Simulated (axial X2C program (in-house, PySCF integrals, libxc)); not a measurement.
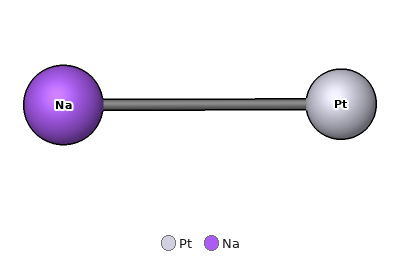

Fig. 1: The molecule at the reference distance of 2.925 Å.

**PtNa⁺: relativistic diatomic calculation**

- system: PtNa⁺, single determinant with Ω = 2 (not the lowest found).
- method: PBE0, two-component X2C with atomic mean-field Coulomb and Gaunt terms, Pt dyall-v3z, Na dyall-v3z (cores contracted) (axial X2C program (in-house, PySCF integrals, libxc))

### The input
```
{"zs": [78, 11], "q": 1, "bas": ["dyall-v3z", "dyall-v3z"], "levels": ["PBE0", "HF", "PW91", "LDA"], "cc": false, "r0": 2.78, "npts": 10, "nst": 2, "ntry": 6}
```

The line is the task of a batch: nuclear charges, charge, bases, the levels to run, a first guess of the distance and further settings. This report covers PBE0 with spin-orbit coupling. The log is that of the reference distance 2.925 Å, started from orbitals converged before.

Hardware: 1 thread of Arm Neoverse N1, 90 GiB of memory available, shared host.

Launched within a batch (the task file carries these settings):
```bash
python <driver script> task.json out
```

### Output
```
two-component X2C + atomic mean field  PBE0
basis functions 227  fitting functions 1183  grid points 5089
iter        total energy     max residual
   1     -18579.532877566     4.83e-06
   2     -18579.532877568     3.88e-06
   3     -18579.532877569     2.60e-06
converged
one-electron -25754.62651162  Coulomb 7412.14913011  exact exchange -92.37963225  xc functional -282.99527229  nuclear repulsion 155.22531520  atomic mean-field constant -16.90590672
```

### The points of the curve

```tsv
R (Å)	E (hartree)	dipole (D; origin at the first atom, positive when the second is positive)	highest filled (eV)	lowest empty (eV)
2.545	−18579.523883	9.12	−11.99	−9.24
2.662	−18579.528669	9.65	−11.84	−9.12
2.749	−18579.530846	10.06	−11.74	−9.03
2.837	−18579.532170	10.49	−11.63	−8.94
2.925	−18579.532878	10.93	−11.52	−8.85
3.027	−18579.533046	11.45	−11.39	−8.74
3.130	−18579.532797	11.99	−11.27	−8.63
3.261	−18579.532015	12.70	−11.11	−8.49
3.422	−18579.530695	13.58	−10.92	−8.32
```

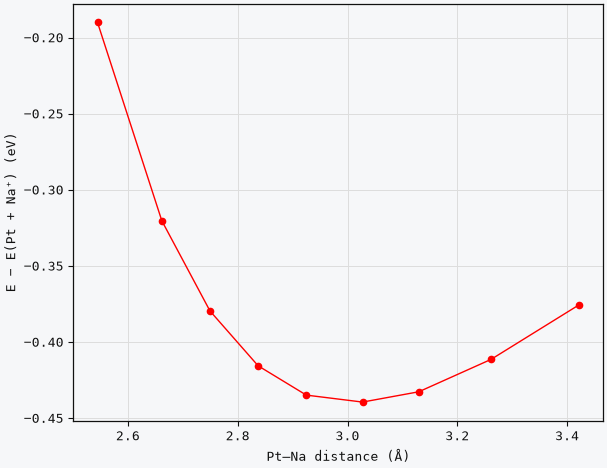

Fig. 2: Energy at 9 bond lengths, for one set of occupations held fixed; the line joins the points. A polynomial of degree 6 through 8 points gives rₑ = 3.013 Å, ωₑ = 128.6 cm⁻¹, ωₑxₑ = 1.4 cm⁻¹ and Bₑ = 0.09031 cm⁻¹. The minimum lies 0.44 eV below Pt + Na⁺, each computed as one determinant at the same level.

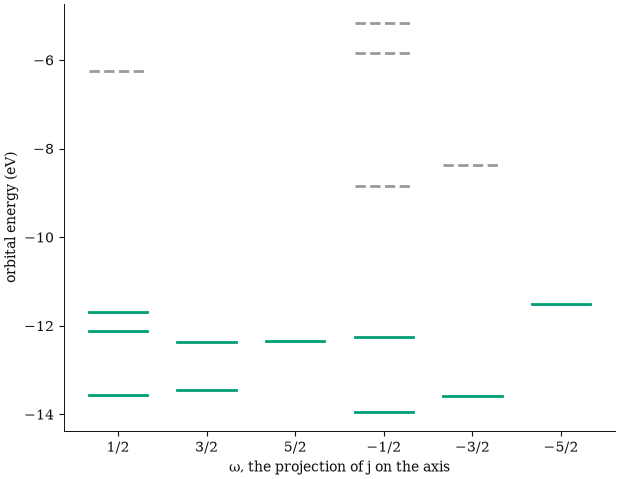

Fig. 3: Orbital energies near the frontier at 2.92 Å, filled (solid) and empty (dashed). The highest filled spinor (−5/2; 100 % Pt d) lies at −11.52 eV, the lowest empty one (−1/2; 63 % Pt s, 15 % Na s) at −8.85 eV.

### Summary

```tsv
quantity	value
outcome	converged
bond length rₑ	3.013 Å
ωₑ	128.6 cm⁻¹
energy at the minimum	−18579.53306 hartree
depth below the fragments	0.44 eV
wall time	18 s
```

### Notes

Limits: 9 of the 10 points asked for were kept.
